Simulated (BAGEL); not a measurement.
**CH6BNP (SMILES C[N]BP): UHF/3-21G (density fitting with qzvpp-jkfit)**

Aim: the vertical ionisation energy of CH6BNP at UHF/3-21G (density fitting with qzvpp-jkfit), from 2 runs. 

The results are computed with BAGEL 1.2.2.

### Step 1. Starting point

CH6BNP has 10 atoms, charge 0, and is taken as a doublet. As SMILES, `C[N]BP`. The coordinates come from a GFN2-xTB relaxation. This is one conformer, not always the lowest.

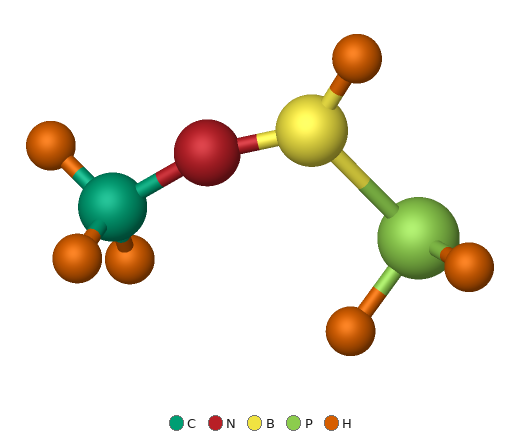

Viewed from a chosen angle; carbon teal, nitrogen red, boron yellow, phosphorus green, hydrogen orange.

### Step 2. A single-point energy at UHF/3-21G (density fitting with qzvpp-jkfit)

Contents of input.json:

```json
{ "bagel" : [

{
  "title" : "molecule",
  "basis" : "3-21g",
  "df_basis" : "qzvpp-jkfit",
  "angstrom" : "true",
  "geometry" : [
    { "atom" : "C", "xyz" : [   -1.036050,    1.247090,    0.335770 ] },
    { "atom" : "N", "xyz" : [    0.152630,    0.792080,   -0.231510 ] },
    { "atom" : "B", "xyz" : [    0.998600,   -0.060660,   -0.715900 ] },
    { "atom" : "P", "xyz" : [    0.552840,   -2.020400,   -0.501980 ] },
    { "atom" : "H", "xyz" : [   -1.394300,    2.118980,   -0.223090 ] },
    { "atom" : "H", "xyz" : [   -0.879140,    1.539200,    1.379380 ] },
    { "atom" : "H", "xyz" : [   -1.827400,    0.485090,    0.296060 ] },
    { "atom" : "H", "xyz" : [    2.027010,    0.103660,   -1.240610 ] },
    { "atom" : "H", "xyz" : [    1.670630,   -2.301790,    0.281860 ] },
    { "atom" : "H", "xyz" : [   -0.264830,   -1.903250,    0.620020 ] }
  ]
},
{ "title" : "uhf", "nopen" : 1 },
{ "title" : "print", "file" : "orbitals.molden", "orbitals" : "true" }

]}
```

Launch:

```sh
$ BAGEL_NUM_THREADS=1 BAGEL input.json > input.out
```

What it wrote:

```text
* using 1 threads per process

  ===============================================================
  ===============================================================

  *** Geometry ***

  { "atom" : "C", "xyz" : [     -1.957851,      2.356659,      0.634513 ] },
  { "atom" : "N", "xyz" : [      0.288429,      1.496814,     -0.437490 ] },
  { "atom" : "B", "xyz" : [      1.887081,     -0.114631,     -1.352855 ] },
  { "atom" : "P", "xyz" : [      1.044716,     -3.818003,     -0.948605 ] },
  { "atom" : "H", "xyz" : [     -2.634845,      4.004292,     -0.421579 ] },
  { "atom" : "H", "xyz" : [     -1.661334,      2.908666,      2.606650 ] },
  { "atom" : "H", "xyz" : [     -3.453286,      0.916687,      0.559472 ] },
  { "atom" : "H", "xyz" : [      3.830494,      0.195889,     -2.344413 ] },
  { "atom" : "H", "xyz" : [      3.157033,     -4.349753,      0.532638 ] },
  { "atom" : "H", "xyz" : [     -0.500456,     -3.596621,      1.171668 ] },

  Number of auxiliary basis functions:      463

  Since a DF basis is specified, we compute 2- and 3-index integrals:
    o Being stored without compression. Storage requirement is 0.010 GB

  Number of basis functions:       52
  Number of electrons      :       39

    * METHOD: MOLECULE                             0.26

  *** Open-shell HF ***

  === Nuclear Repulsion ===
   138.4665429488

      * DIIS with orbital gradients will be used.

  === UHF iteration (3-21g) ===
      0       -458.62225764          0.04437957           0.09
      1       -458.70235035          0.03393298           0.09
      2       -458.73490503          0.02580335           0.09
      3       -458.77268427          0.00312499           0.09
      4       -458.77882393          0.00181688           0.09
      5       -458.78157823          0.00051884           0.09
      6       -458.78181688          0.00025265           0.09
      7       -458.78191334          0.00018263           0.09
      8       -458.78196472          0.00014305           0.09
      9       -458.78199250          0.00010411           0.09
     10       -458.78200699          0.00005953           0.09
     11       -458.78201152          0.00002910           0.09
     12       -458.78201391          0.00001563           0.09
     13       -458.78201488          0.00000718           0.09
     14       -458.78201509          0.00000311           0.09
     15       -458.78201512          0.00000185           0.09
     16       -458.78201514          0.00000098           0.09
     17       -458.78201514          0.00000080           0.09
     18       -458.78201514          0.00000062           0.09
     19       -458.78201515          0.00000036           0.09
     20       -458.78201515          0.00000016           0.09
     21       -458.78201515          0.00000009           0.09
     22       -458.78201515          0.00000006           0.09
     23       -458.78201515          0.00000004           0.09
     24       -458.78201515          0.00000003           0.09
     25       -458.78201515          0.00000002           0.09
     26       -458.78201515          0.00000002           0.09
     27       -458.78201515          0.00000001           0.09
     28       -458.78201515          0.00000001           0.09
    * SCF iteration converged.

    * S^2 (UHF) is 0.7938

    * Permanent dipole moment:
           (    0.585724,    -0.941769,    -0.608429) a.u.

    * METHOD: UHF                                  2.82

    * METHOD: PRINT                                0.01

  ===============================================================
```

Wall time 3.3 s (1 thread of Arm Neoverse N1, shared host); peak memory 0.082 GiB.

### Step 3. The singlet cation, same level

Contents of input.json:

```json
{ "bagel": [

{
  "title": "molecule",
  "basis": "3-21g",
  "df_basis": "qzvpp-jkfit",
  "angstrom": true,
  "geometry": [
    { "atom": "C", "xyz": [      -1.036050,       1.247090,       0.335770 ] },
    { "atom": "N", "xyz": [       0.152630,       0.792080,      -0.231510 ] },
    { "atom": "B", "xyz": [       0.998600,      -0.060660,      -0.715900 ] },
    { "atom": "P", "xyz": [       0.552840,      -2.020400,      -0.501980 ] },
    { "atom": "H", "xyz": [      -1.394300,       2.118980,      -0.223090 ] },
    { "atom": "H", "xyz": [      -0.879140,       1.539200,       1.379380 ] },
    { "atom": "H", "xyz": [      -1.827400,       0.485090,       0.296060 ] },
    { "atom": "H", "xyz": [       2.027010,       0.103660,      -1.240610 ] },
    { "atom": "H", "xyz": [       1.670630,      -2.301790,       0.281860 ] },
    { "atom": "H", "xyz": [      -0.264830,      -1.903250,       0.620020 ] }
  ]
},

{
  "title": "hf",
  "charge": 1
},

{
  "title": "print",
  "file": "orbitals.molden",
  "orbitals": true
}

]}
```

Launch:

```sh
$ BAGEL_NUM_THREADS=1 BAGEL input.json > input.out
```

What it wrote:

```text
* using 1 threads per process

  ===============================================================
  ===============================================================

  *** Geometry ***

  { "atom" : "C", "xyz" : [     -1.957851,      2.356659,      0.634513 ] },
  { "atom" : "N", "xyz" : [      0.288429,      1.496814,     -0.437490 ] },
  { "atom" : "B", "xyz" : [      1.887081,     -0.114631,     -1.352855 ] },
  { "atom" : "P", "xyz" : [      1.044716,     -3.818003,     -0.948605 ] },
  { "atom" : "H", "xyz" : [     -2.634845,      4.004292,     -0.421579 ] },
  { "atom" : "H", "xyz" : [     -1.661334,      2.908666,      2.606650 ] },
  { "atom" : "H", "xyz" : [     -3.453286,      0.916687,      0.559472 ] },
  { "atom" : "H", "xyz" : [      3.830494,      0.195889,     -2.344413 ] },
  { "atom" : "H", "xyz" : [      3.157033,     -4.349753,      0.532638 ] },
  { "atom" : "H", "xyz" : [     -0.500456,     -3.596621,      1.171668 ] },

  Number of auxiliary basis functions:      463

  Since a DF basis is specified, we compute 2- and 3-index integrals:
    o Being stored without compression. Storage requirement is 0.010 GB

  Number of basis functions:       52
  Number of electrons      :       39

    * METHOD: MOLECULE                             0.26

  *** RHF ***

  === Nuclear Repulsion ===
   138.4665429488

      * DIIS with orbital gradients will be used.

  === RHF iteration (3-21g) ===
      0       -458.33924352          0.01982366           0.05
      1       -458.39042906          0.01798022           0.05
      2       -458.44980677          0.00304622           0.05
      3       -458.45454509          0.00109108           0.05
      4       -458.45568607          0.00055405           0.05
      5       -458.45602184          0.00017144           0.05
      6       -458.45605484          0.00007189           0.05
      7       -458.45606045          0.00003309           0.05
      8       -458.45606154          0.00002147           0.05
      9       -458.45606216          0.00001726           0.05
     10       -458.45606273          0.00001161           0.05
     11       -458.45606310          0.00000591           0.05
     12       -458.45606319          0.00000254           0.05
     13       -458.45606320          0.00000123           0.05
     14       -458.45606320          0.00000063           0.05
     15       -458.45606320          0.00000026           0.05
     16       -458.45606320          0.00000017           0.05
     17       -458.45606320          0.00000010           0.05
     18       -458.45606320          0.00000006           0.05
     19       -458.45606320          0.00000005           0.05
     20       -458.45606320          0.00000003           0.05
     21       -458.45606320          0.00000002           0.05
     22       -458.45606320          0.00000001           0.05
    * SCF iteration converged.

    * Permanent dipole moment:
           (    0.267429,    -0.477477,    -0.445579) a.u.

    * METHOD: HF                                   1.25

    * METHOD: PRINT                                0.01

  ===============================================================
```

Wall time 1.7 s (1 thread of Arm Neoverse N1, shared host); peak memory 0.082 GiB.

### Step 4. Summary of results

Level: UHF/3-21G (density fitting with qzvpp-jkfit).

```
                                          quantity          value
                      doublet CH6BNP: total energy  -458.78202 Eh
                     doublet CH6BNP: dipole moment         3.22 D
                              doublet CH6BNP: ⟨S²⟩          0.794
                      singlet cation: total energy  -458.45606 Eh
                       singlet cation: HOMO energy      -16.05 eV
                       singlet cation: LUMO energy       -7.06 eV
                     singlet cation: HOMO–LUMO gap        8.99 eV
vertical ionisation energy (to the singlet cation)       8.870 eV
```

**Reading.** The vertical ionisation energy comes to 8.87 eV (205 kcal/mol). Only the singlet of the ionised species was computed; a triplet could lie lower.
